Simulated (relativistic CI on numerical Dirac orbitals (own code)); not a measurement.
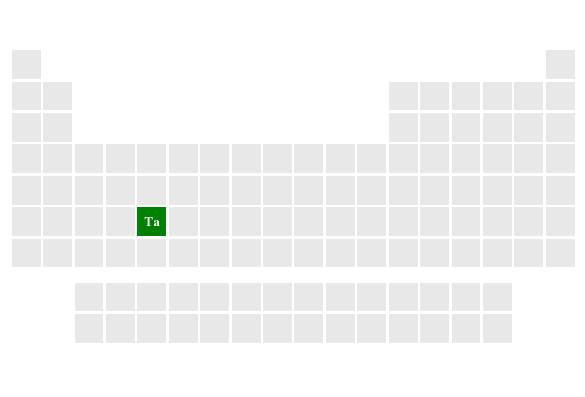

*The place of tantalum in the periodic table.*

# Ta: relativistic CI calculation

System: Ta.
Method: Dirac-Coulomb-Breit CI, KLI orbitals optimised for each configuration, model QED (radiative potential, 1s self-energy scaled to tabulated hydrogen-like ionisation energies), numerical settings as typed (relativistic CI on numerical Dirac orbitals, in-house).

Input file:
```
atom Ta  Z=73  charge=0  electrons=73
nucleus A=181  rms_radius_fm=5.3507
hamiltonian dirac-coulomb  breit=on  qed=on  c_scale=1
orbitals kli  potential=per-configuration
slater_scale 1
correlation none
mixing on
grid step=0.0125 r_max=259.4
scf mixing=0.4 start=green max_iterations=4 tolerance=2e-08 node_fill=0.05
configurations
  [Xe] 4f14 5d3 6s2
end
```

The run was one of a batch that the task file lists, launched with:
```bash
python <driver script> task.json out
```

The program writes its results to a structured record and prints no log; tables and figures of this report are taken from that record.

What the run reported:

- outcome: not converged
- hardware: 1 CPU thread, shared host

Diagnosis:

This input holds a deliberate fault: iterations. The run did not meet its convergence test, so its last values are not results. To bear in mind: SCF of 1s2 2s2 2p6 3s2 3p6 3d10 4s2 4p6 4d10 4f14 5s2 5p6 5d3 6s2 did not converge.
